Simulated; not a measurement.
Molecular dynamics of AlHClF (part 1 of 3)

System: AlHClF.
Method: RKS PBE-D4/def2-SVP.

It belongs to a series of runs on one base structure; here: dynamics from the highest image of the converged band. Figures and captions count atoms from 1; the log counts them from 0 in places.

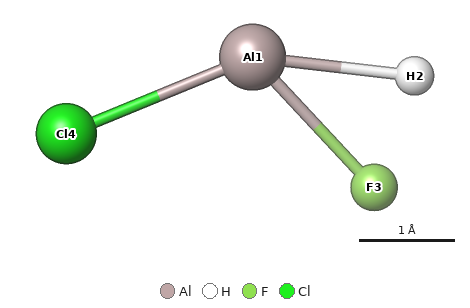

**Figure 1.** The input geometry (ball-and-stick view, seen on its broad side; atoms are numbered from 1 in the order of the input). Sticks mark near contacts. Bond lengths as drawn: Al–Cl 2.13 Å, Al–F 1.90 Å and Al–H 1.73 Å.

The input:
```yaml
crystal:
  periodic: [false, false, false]
  atoms:
    - { symbol: Al, position_ang: [-0.293284, 0.0, 0.497095] }
    - { symbol: H, position_ang: [1.248888, 0.0, 1.289312] }
    - { symbol: F, position_ang: [1.558442, 0.0, 0.078823] }
    - { symbol: Cl, position_ang: [-1.482146, 0.0, -1.269331] }
basis:
  gaussian: { orbitals: def2-SVP }
hamiltonian:
  xc: pbe
  dispersion: d4
md:
  timestep: 0.5
  n_steps: 200
  ensemble: nve
  temperature: 300.0
  initial_velocities: maxwell_boltzmann
  seed: 9472
```

Launch command:
```bash
dft run input.yaml --threads 1 --pin off --max-ram 2048MiB --backend cpu --events-out ev --progress --plain --runs-dir out
```

Output:
```
Engine: dft, x86_64-unknown-linux-gnu
Functional definition: PBE
  parameter kappa = 0.804
  parameter beta = 0.06672455060314922
  exchange = pbe_x(kappa = kappa, mu = beta*pi^2/3)
  correlation = pbe_c(beta = beta)
594 factors; their error is unknown
mean field evaluation 1: about -21831.4578 eV, gradient 3.5e1 eV
mean field evaluation 2: about -21800.3955 eV, gradient 1.3e2 eV
mean field evaluation 4: about -21833.7247 eV, gradient 7.4e0 eV
mean field evaluation 8: about -21833.8651 eV, gradient 1.5e-1 eV
mean field evaluation 16: about -21833.8271 eV, gradient 6.1e-5 eV
mean field -21833.82710859 eV, -802.3783467412 hartree, gradient 6.1e-5 eV, S^2 0.000000; 0 other end points of the search recorded, 0 dependent functions left out
the calculation of the forces begins
reference -21833.82714232 eV, -802.3783479806 hartree; 20, 20 occupied and 35, 35 virtual orbitals, 594 factors
md step     0: t =     0.00 fs  T =   300.0 K  F+E_penalty+E_count = -21833.88818046 eV  E_kin = 0.077556 eV  conserved = -21833.81062446 eV  (27 SCF iters)
these checks for a lower state are left out or cut short: starts, cluster_reference, orbital_swaps, neighbouring_geometries, increment
594 factors; their error is unknown
mean field -21833.82708354 eV, -802.3783458207 hartree, gradient 2.2e-5 eV, S^2 0.000000; 0 other end points of the search recorded, 0 dependent functions left out
the calculation of the forces begins
reference -21833.82711724 eV, -802.3783470591 hartree; 20, 20 occupied and 35, 35 virtual orbitals, 594 factors
md step     1: t =     0.50 fs  T =   299.2 K  F+E_penalty+E_count = -21833.88796168 eV  E_kin = 0.077338 eV  conserved = -21833.81062320 eV  (27 SCF iters)
[... from here on the SCF iterations and repeated set-up lines of each step are left out, up to the last step ...]
md step     2: t =     1.00 fs  T =   296.8 K  F+E_penalty+E_count = -21833.88733975 eV  E_kin = 0.076722 eV  conserved = -21833.81061755 eV  (27 SCF iters)
md step     3: t =     1.50 fs  T =   293.2 K  F+E_penalty+E_count = -21833.88640789 eV  E_kin = 0.075800 eV  conserved = -21833.81060777 eV  (27 SCF iters)
md step     4: t =     2.00 fs  T =   289.1 K  F+E_penalty+E_count = -21833.88532454 eV  E_kin = 0.074730 eV  conserved = -21833.81059452 eV  (27 SCF iters)
md step     5: t =     2.50 fs  T =   285.2 K  F+E_penalty+E_count = -21833.88430293 eV  E_kin = 0.073724 eV  conserved = -21833.81057879 eV  (27 SCF iters)
md step     6: t =     3.00 fs  T =   282.5 K  F+E_penalty+E_count = -21833.88359552 eV  E_kin = 0.073034 eV  conserved = -21833.81056182 eV  (29 SCF iters)
md step     7: t =     3.50 fs  T =   282.1 K  F+E_penalty+E_count = -21833.88347452 eV  E_kin = 0.072930 eV  conserved = -21833.81054498 eV  (29 SCF iters)
md step     8: t =     4.00 fs  T =   285.0 K  F+E_penalty+E_count = -21833.88421095 eV  E_kin = 0.073682 eV  conserved = -21833.81052945 eV  (29 SCF iters)
md step     9: t =     4.50 fs  T =   292.2 K  F+E_penalty+E_count = -21833.88605551 eV  E_kin = 0.075539 eV  conserved = -21833.81051634 eV  (28 SCF iters)
md step    10: t =     5.00 fs  T =   304.5 K  F+E_penalty+E_count = -21833.88922316 eV  E_kin = 0.078717 eV  conserved = -21833.81050615 eV  (29 SCF iters)
md step    11: t =     5.50 fs  T =   322.6 K  F+E_penalty+E_count = -21833.89388492 eV  E_kin = 0.083386 eV  conserved = -21833.81049895 eV  (28 SCF iters)
md step    12: t =     6.00 fs  T =   346.9 K  F+E_penalty+E_count = -21833.90016636 eV  E_kin = 0.089672 eV  conserved = -21833.81049397 eV  (28 SCF iters)
md step    13: t =     6.50 fs  T =   377.8 K  F+E_penalty+E_count = -21833.90815518 eV  E_kin = 0.097664 eV  conserved = -21833.81049142 eV  (29 SCF iters)
md step    14: t =     7.00 fs  T =   415.5 K  F+E_penalty+E_count = -21833.91790891 eV  E_kin = 0.107419 eV  conserved = -21833.81049016 eV  (29 SCF iters)
md step    15: t =     7.50 fs  T =   460.2 K  F+E_penalty+E_count = -21833.92946725 eV  E_kin = 0.118977 eV  conserved = -21833.81048995 eV  (29 SCF iters)
md step    16: t =     8.00 fs  T =   512.0 K  F+E_penalty+E_count = -21833.94285702 eV  E_kin = 0.132366 eV  conserved = -21833.81049115 eV  (29 SCF iters)
md step    17: t =     8.50 fs  T =   570.9 K  F+E_penalty+E_count = -21833.95808743 eV  E_kin = 0.147592 eV  conserved = -21833.81049559 eV  (28 SCF iters)
md step    18: t =     9.00 fs  T =   636.8 K  F+E_penalty+E_count = -21833.97512831 eV  E_kin = 0.164624 eV  conserved = -21833.81050454 eV  (27 SCF iters, 3 dispersion substeps)
md step    19: t =     9.50 fs  T =   709.2 K  F+E_penalty+E_count = -21833.99386974 eV  E_kin = 0.183347 eV  conserved = -21833.81052230 eV  (26 SCF iters, 3 dispersion substeps)
md step    20: t =    10.00 fs  T =   787.2 K  F+E_penalty+E_count = -21834.01406765 eV  E_kin = 0.203514 eV  conserved = -21833.81055333 eV  (27 SCF iters, 3 dispersion substeps)
md step    21: t =    10.50 fs  T =   869.1 K  F+E_penalty+E_count = -21834.03528448 eV  E_kin = 0.224683 eV  conserved = -21833.81060145 eV  (27 SCF iters, 3 dispersion substeps)
md step    22: t =    11.00 fs  T =   952.3 K  F+E_penalty+E_count = -21834.05684879 eV  E_kin = 0.246182 eV  conserved = -21833.81066698 eV  (27 SCF iters, 3 dispersion substeps)
md step    23: t =    11.50 fs  T =  1033.3 K  F+E_penalty+E_count = -21834.07786889 eV  E_kin = 0.267126 eV  conserved = -21833.81074326 eV  (27 SCF iters, 3 dispersion substeps)
md step    24: t =    12.00 fs  T =  1108.4 K  F+E_penalty+E_count = -21834.09734502 eV  E_kin = 0.286532 eV  conserved = -21833.81081328 eV  (27 SCF iters, 3 dispersion substeps)
md step    25: t =    12.50 fs  T =  1174.3 K  F+E_penalty+E_count = -21834.11441936 eV  E_kin = 0.303569 eV  conserved = -21833.81085027 eV  (27 SCF iters, 3 dispersion substeps)
md step    26: t =    13.00 fs  T =  1229.8 K  F+E_penalty+E_count = -21834.12874696 eV  E_kin = 0.317919 eV  conserved = -21833.81082782 eV  (27 SCF iters, 3 dispersion substeps)
md step    27: t =    13.50 fs  T =  1276.9 K  F+E_penalty+E_count = -21834.14084232 eV  E_kin = 0.330102 eV  conserved = -21833.81073990 eV  (27 SCF iters, 3 dispersion substeps)
md step    28: t =    14.00 fs  T =  1321.0 K  F+E_penalty+E_count = -21834.15212035 eV  E_kin = 0.341500 eV  conserved = -21833.81062006 eV  (27 SCF iters, 3 dispersion substeps)
md step    29: t =    14.50 fs  T =  1368.7 K  F+E_penalty+E_count = -21834.16437665 eV  E_kin = 0.353839 eV  conserved = -21833.81053757 eV  (27 SCF iters, 3 dispersion substeps)
md step    30: t =    15.00 fs  T =  1424.4 K  F+E_penalty+E_count = -21834.17878776 eV  E_kin = 0.368230 eV  conserved = -21833.81055748 eV  (27 SCF iters, 3 dispersion substeps)
md step    31: t =    15.50 fs  T =  1486.6 K  F+E_penalty+E_count = -21834.19499861 eV  E_kin = 0.384308 eV  conserved = -21833.81069049 eV  (27 SCF iters, 3 dispersion substeps)
md step    32: t =    16.00 fs  T =  1547.8 K  F+E_penalty+E_count = -21834.21100497 eV  E_kin = 0.400128 eV  conserved = -21833.81087724 eV  (27 SCF iters, 3 dispersion substeps)
md step    33: t =    16.50 fs  T =  1597.6 K  F+E_penalty+E_count = -21834.22404784 eV  E_kin = 0.413021 eV  conserved = -21833.81102703 eV  (27 SCF iters, 3 dispersion substeps)
md step    34: t =    17.00 fs  T =  1628.1 K  F+E_penalty+E_count = -21834.23197886 eV  E_kin = 0.420905 eV  conserved = -21833.81107360 eV  (27 SCF iters, 3 dispersion substeps)
md step    35: t =    17.50 fs  T =  1637.2 K  F+E_penalty+E_count = -21834.23426648 eV  E_kin = 0.423261 eV  conserved = -21833.81100529 eV  (27 SCF iters, 3 dispersion substeps)
md step    36: t =    18.00 fs  T =  1629.7 K  F+E_penalty+E_count = -21834.23217781 eV  E_kin = 0.421321 eV  conserved = -21833.81085645 eV  (27 SCF iters, 3 dispersion substeps)
md step    37: t =    18.50 fs  T =  1615.2 K  F+E_penalty+E_count = -21834.22824072 eV  E_kin = 0.417559 eV  conserved = -21833.81068151 eV  (27 SCF iters, 3 dispersion substeps)
md step    38: t =    19.00 fs  T =  1604.7 K  F+E_penalty+E_count = -21834.22537637 eV  E_kin = 0.414843 eV  conserved = -21833.81053306 eV  (27 SCF iters, 3 dispersion substeps)
md step    39: t =    19.50 fs  T =  1607.6 K  F+E_penalty+E_count = -21834.22604623 eV  E_kin = 0.415595 eV  conserved = -21833.81045134 eV  (25 SCF iters, 3 dispersion substeps)
md step    40: t =    20.00 fs  T =  1629.0 K  F+E_penalty+E_count = -21834.23159290 eV  E_kin = 0.421131 eV  conserved = -21833.81046160 eV  (27 SCF iters, 3 dispersion substeps)
md step    41: t =    20.50 fs  T =  1668.2 K  F+E_penalty+E_count = -21834.24183891 eV  E_kin = 0.431269 eV  conserved = -21833.81057003 eV  (27 SCF iters, 3 dispersion substeps)
md step    42: t =    21.00 fs  T =  1718.4 K  F+E_penalty+E_count = -21834.25500308 eV  E_kin = 0.444245 eV  conserved = -21833.81075785 eV  (27 SCF iters, 3 dispersion substeps)
md step    43: t =    21.50 fs  T =  1768.0 K  F+E_penalty+E_count = -21834.26803470 eV  E_kin = 0.457063 eV  conserved = -21833.81097188 eV  (27 SCF iters, 3 dispersion substeps)
md step    44: t =    22.00 fs  T =  1804.0 K  F+E_penalty+E_count = -21834.27748575 eV  E_kin = 0.466361 eV  conserved = -21833.81112439 eV  (27 SCF iters, 3 dispersion substeps)
md step    45: t =    22.50 fs  T =  1817.1 K  F+E_penalty+E_count = -21834.28088813 eV  E_kin = 0.469769 eV  conserved = -21833.81111931 eV  (27 SCF iters, 3 dispersion substeps)
md step    46: t =    23.00 fs  T =  1807.5 K  F+E_penalty+E_count = -21834.27819842 eV  E_kin = 0.467284 eV  conserved = -21833.81091445 eV  (27 SCF iters, 3 dispersion substeps)
md step    47: t =    23.50 fs  T =  1786.3 K  F+E_penalty+E_count = -21834.27237367 eV  E_kin = 0.461786 eV  conserved = -21833.81058800 eV  (27 SCF iters, 3 dispersion substeps)
md step    48: t =    24.00 fs  T =  1770.9 K  F+E_penalty+E_count = -21834.26815445 eV  E_kin = 0.457824 eV  conserved = -21833.81033075 eV  (27 SCF iters, 3 dispersion substeps)
md step    49: t =    24.50 fs  T =  1775.3 K  F+E_penalty+E_count = -21834.26925957 eV  E_kin = 0.458942 eV  conserved = -21833.81031767 eV  (27 SCF iters, 3 dispersion substeps)
md step    50: t =    25.00 fs  T =  1799.9 K  F+E_penalty+E_count = -21834.27586474 eV  E_kin = 0.465308 eV  conserved = -21833.81055688 eV  (27 SCF iters, 3 dispersion substeps)
md step    51: t =    25.50 fs  T =  1832.0 K  F+E_penalty+E_count = -21834.28448715 eV  E_kin = 0.473606 eV  conserved = -21833.81088072 eV  (27 SCF iters, 3 dispersion substeps)
md step    52: t =    26.00 fs  T =  1854.1 K  F+E_penalty+E_count = -21834.29040073 eV  E_kin = 0.479310 eV  conserved = -21833.81109075 eV  (27 SCF iters, 3 dispersion substeps)
md step    53: t =    26.50 fs  T =  1854.6 K  F+E_penalty+E_count = -21834.29055757 eV  E_kin = 0.479462 eV  conserved = -21833.81109517 eV  (27 SCF iters, 3 dispersion substeps)
md step    54: t =    27.00 fs  T =  1833.8 K  F+E_penalty+E_count = -21834.28500935 eV  E_kin = 0.474081 eV  conserved = -21833.81092875 eV  (27 SCF iters, 3 dispersion substeps)
md step    55: t =    27.50 fs  T =  1801.6 K  F+E_penalty+E_count = -21834.27644243 eV  E_kin = 0.465752 eV  conserved = -21833.81069078 eV  (27 SCF iters, 3 dispersion substeps)
md step    56: t =    28.00 fs  T =  1772.4 K  F+E_penalty+E_count = -21834.26867805 eV  E_kin = 0.458197 eV  conserved = -21833.81048058 eV  (27 SCF iters, 3 dispersion substeps)
md step    57: t =    28.50 fs  T =  1759.0 K  F+E_penalty+E_count = -21834.26510454 eV  E_kin = 0.454738 eV  conserved = -21833.81036701 eV  (27 SCF iters, 3 dispersion substeps)
md step    58: t =    29.00 fs  T =  1768.4 K  F+E_penalty+E_count = -21834.26755354 eV  E_kin = 0.457170 eV  conserved = -21833.81038376 eV  (25 SCF iters, 3 dispersion substeps)
md step    59: t =    29.50 fs  T =  1799.5 K  F+E_penalty+E_count = -21834.27574258 eV  E_kin = 0.465211 eV  conserved = -21833.81053118 eV  (27 SCF iters, 3 dispersion substeps)
md step    60: t =    30.00 fs  T =  1843.2 K  F+E_penalty+E_count = -21834.28728436 eV  E_kin = 0.476511 eV  conserved = -21833.81077320 eV  (27 SCF iters, 3 dispersion substeps)
md step    61: t =    30.50 fs  T =  1884.9 K  F+E_penalty+E_count = -21834.29830840 eV  E_kin = 0.487278 eV  conserved = -21833.81103085 eV  (26 SCF iters, 3 dispersion substeps)
md step    62: t =    31.00 fs  T =  1909.2 K  F+E_penalty+E_count = -21834.30475922 eV  E_kin = 0.493571 eV  conserved = -21833.81118824 eV  (26 SCF iters, 3 dispersion substeps)
md step    63: t =    31.50 fs  T =  1907.3 K  F+E_penalty+E_count = -21834.30421685 eV  E_kin = 0.493082 eV  conserved = -21833.81113502 eV  (26 SCF iters, 3 dispersion substeps)
md step    64: t =    32.00 fs  T =  1882.6 K  F+E_penalty+E_count = -21834.29753666 eV  E_kin = 0.486686 eV  conserved = -21833.81085043 eV  (27 SCF iters, 3 dispersion substeps)
md step    65: t =    32.50 fs  T =  1851.2 K  F+E_penalty+E_count = -21834.28905079 eV  E_kin = 0.478577 eV  conserved = -21833.81047334 eV  (27 SCF iters, 3 dispersion substeps)
md step    66: t =    33.00 fs  T =  1834.1 K  F+E_penalty+E_count = -21834.28440504 eV  E_kin = 0.474155 eV  conserved = -21833.81025039 eV  (27 SCF iters, 3 dispersion substeps)
md step    67: t =    33.50 fs  T =  1843.4 K  F+E_penalty+E_count = -21834.28690847 eV  E_kin = 0.476564 eV  conserved = -21833.81034478 eV  (26 SCF iters, 3 dispersion substeps)
md step    68: t =    34.00 fs  T =  1874.0 K  F+E_penalty+E_count = -21834.29516230 eV  E_kin = 0.484477 eV  conserved = -21833.81068482 eV  (26 SCF iters, 3 dispersion substeps)
md step    69: t =    34.50 fs  T =  1907.3 K  F+E_penalty+E_count = -21834.30409370 eV  E_kin = 0.493063 eV  conserved = -21833.81103116 eV  (26 SCF iters, 3 dispersion substeps)
md step    70: t =    35.00 fs  T =  1923.5 K  F+E_penalty+E_count = -21834.30845588 eV  E_kin = 0.497274 eV  conserved = -21833.81118219 eV  (26 SCF iters, 3 dispersion substeps)
md step    71: t =    35.50 fs  T =  1913.9 K  F+E_penalty+E_count = -21834.30588418 eV  E_kin = 0.494789 eV  conserved = -21833.81109479 eV  (26 SCF iters, 3 dispersion substeps)
md step    72: t =    36.00 fs  T =  1883.1 K  F+E_penalty+E_count = -21834.29766137 eV  E_kin = 0.486806 eV  conserved = -21833.81085495 eV  (26 SCF iters, 3 dispersion substeps)
md step    73: t =    36.50 fs  T =  1844.7 K  F+E_penalty+E_count = -21834.28749251 eV  E_kin = 0.476904 eV  conserved = -21833.81058825 eV  (26 SCF iters, 3 dispersion substeps)
md step    74: t =    37.00 fs  T =  1814.9 K  F+E_penalty+E_count = -21834.27957334 eV  E_kin = 0.469176 eV  conserved = -21833.81039705 eV  (26 SCF iters, 3 dispersion substeps)
md step    75: t =    37.50 fs  T =  1804.9 K  F+E_penalty+E_count = -21834.27694240 eV  E_kin = 0.466602 eV  conserved = -21833.81034079 eV  (26 SCF iters, 3 dispersion substeps)
md step    76: t =    38.00 fs  T =  1818.3 K  F+E_penalty+E_count = -21834.28049427 eV  E_kin = 0.470057 eV  conserved = -21833.81043694 eV  (26 SCF iters, 3 dispersion substeps)
md step    77: t =    38.50 fs  T =  1849.1 K  F+E_penalty+E_count = -21834.28869143 eV  E_kin = 0.478030 eV  conserved = -21833.81066178 eV  (26 SCF iters, 3 dispersion substeps)
md step    78: t =    39.00 fs  T =  1883.9 K  F+E_penalty+E_count = -21834.29797683 eV  E_kin = 0.487032 eV  conserved = -21833.81094513 eV  (25 SCF iters, 3 dispersion substeps)
md step    79: t =    39.50 fs  T =  1906.1 K  F+E_penalty+E_count = -21834.30394318 eV  E_kin = 0.492773 eV  conserved = -21833.81117011 eV  (27 SCF iters, 3 dispersion substeps)
md step    80: t =    40.00 fs  T =  1903.1 K  F+E_penalty+E_count = -21834.30319897 eV  E_kin = 0.491995 eV  conserved = -21833.81120352 eV  (27 SCF iters, 3 dispersion substeps)
md step    81: t =    40.50 fs  T =  1873.8 K  F+E_penalty+E_count = -21834.29538641 eV  E_kin = 0.484410 eV  conserved = -21833.81097679 eV  (27 SCF iters, 3 dispersion substeps)
md step    82: t =    41.00 fs  T =  1831.7 K  F+E_penalty+E_count = -21834.28410175 eV  E_kin = 0.473520 eV  conserved = -21833.81058163 eV  (27 SCF iters, 3 dispersion substeps)
md step    83: t =    41.50 fs  T =  1799.1 K  F+E_penalty+E_count = -21834.27538021 eV  E_kin = 0.465112 eV  conserved = -21833.81026805 eV  (27 SCF iters, 3 dispersion substeps)
md step    84: t =    42.00 fs  T =  1793.6 K  F+E_penalty+E_count = -21834.27393618 eV  E_kin = 0.463669 eV  conserved = -21833.81026705 eV  (27 SCF iters, 3 dispersion substeps)
md step    85: t =    42.50 fs  T =  1815.0 K  F+E_penalty+E_count = -21834.27978376 eV  E_kin = 0.469204 eV  conserved = -21833.81057934 eV  (27 SCF iters, 3 dispersion substeps)
md step    86: t =    43.00 fs  T =  1846.1 K  F+E_penalty+E_count = -21834.28822718 eV  E_kin = 0.477253 eV  conserved = -21833.81097393 eV  (27 SCF iters, 3 dispersion substeps)
md step    87: t =    43.50 fs  T =  1864.6 K  F+E_penalty+E_count = -21834.29323907 eV  E_kin = 0.482040 eV  conserved = -21833.81119890 eV  (27 SCF iters, 3 dispersion substeps)
md step    88: t =    44.00 fs  T =  1857.1 K  F+E_penalty+E_count = -21834.29124622 eV  E_kin = 0.480085 eV  conserved = -21833.81116101 eV  (27 SCF iters, 3 dispersion substeps)
md step    89: t =    44.50 fs  T =  1824.8 K  F+E_penalty+E_count = -21834.28266999 eV  E_kin = 0.471741 eV  conserved = -21833.81092905 eV  (27 SCF iters, 3 dispersion substeps)
md step    90: t =    45.00 fs  T =  1780.8 K  F+E_penalty+E_count = -21834.27100239 eV  E_kin = 0.460364 eV  conserved = -21833.81063868 eV  (27 SCF iters, 3 dispersion substeps)
md step    91: t =    45.50 fs  T =  1742.0 K  F+E_penalty+E_count = -21834.26074826 eV  E_kin = 0.450337 eV  conserved = -21833.81041090 eV  (26 SCF iters, 3 dispersion substeps)
md step    92: t =    46.00 fs  T =  1722.0 K  F+E_penalty+E_count = -21834.25549532 eV  E_kin = 0.445175 eV  conserved = -21833.81032032 eV  (26 SCF iters, 3 dispersion substeps)
md step    93: t =    46.50 fs  T =  1726.3 K  F+E_penalty+E_count = -21834.25667874 eV  E_kin = 0.446285 eV  conserved = -21833.81039352 eV  (26 SCF iters, 3 dispersion substeps)
md step    94: t =    47.00 fs  T =  1750.4 K  F+E_penalty+E_count = -21834.26313403 eV  E_kin = 0.452523 eV  conserved = -21833.81061132 eV  (27 SCF iters, 3 dispersion substeps)
md step    95: t =    47.50 fs  T =  1781.4 K  F+E_penalty+E_count = -21834.27142746 eV  E_kin = 0.460522 eV  conserved = -21833.81090518 eV  (27 SCF iters, 3 dispersion substeps)
md step    96: t =    48.00 fs  T =  1802.0 K  F+E_penalty+E_count = -21834.27700352 eV  E_kin = 0.465848 eV  conserved = -21833.81115536 eV  (27 SCF iters, 3 dispersion substeps)
md step    97: t =    48.50 fs  T =  1798.3 K  F+E_penalty+E_count = -21834.27610443 eV  E_kin = 0.464885 eV  conserved = -21833.81121898 eV  (25 SCF iters, 3 dispersion substeps)
md step    98: t =    49.00 fs  T =  1767.5 K  F+E_penalty+E_count = -21834.26794770 eV  E_kin = 0.456937 eV  conserved = -21833.81101096 eV  (27 SCF iters, 3 dispersion substeps)
md step    99: t =    49.50 fs  T =  1722.4 K  F+E_penalty+E_count = -21834.25589531 eV  E_kin = 0.445286 eV  conserved = -21833.81060884 eV  (27 SCF iters, 3 dispersion substeps)
md step   100: t =    50.00 fs  T =  1686.0 K  F+E_penalty+E_count = -21834.24613110 eV  E_kin = 0.435865 eV  conserved = -21833.81026618 eV  (26 SCF iters, 3 dispersion substeps)
md step   101: t =    50.50 fs  T =  1677.2 K  F+E_penalty+E_count = -21834.24382566 eV  E_kin = 0.433588 eV  conserved = -21833.81023789 eV  (26 SCF iters, 3 dispersion substeps)
md step   102: t =    51.00 fs  T =  1697.6 K  F+E_penalty+E_count = -21834.24940216 eV  E_kin = 0.438856 eV  conserved = -21833.81054660 eV  (26 SCF iters, 3 dispersion substeps)
md step   103: t =    51.50 fs  T =  1730.0 K  F+E_penalty+E_count = -21834.25820951 eV  E_kin = 0.447250 eV  conserved = -21833.81095981 eV  (26 SCF iters, 3 dispersion substeps)
md step   104: t =    52.00 fs  T =  1751.2 K  F+E_penalty+E_count = -21834.26392100 eV  E_kin = 0.452714 eV  conserved = -21833.81120697 eV  (26 SCF iters, 3 dispersion substeps)
md step   105: t =    52.50 fs  T =  1746.2 K  F+E_penalty+E_count = -21834.26259820 eV  E_kin = 0.451419 eV  conserved = -21833.81117935 eV  (27 SCF iters, 3 dispersion substeps)
md step   106: t =    53.00 fs  T =  1715.6 K  F+E_penalty+E_count = -21834.25447164 eV  E_kin = 0.443528 eV  conserved = -21833.81094363 eV  (26 SCF iters, 3 dispersion substeps)
```

The PBE-D4/def2-SVP dynamics run behind this (4 atoms in its input) needed 97 s of wall time on one thread of Intel Xeon 6975P-C (Granite Rapids), with a peak memory of 0.12 GiB. The host was shared with other jobs. The program was a development build.
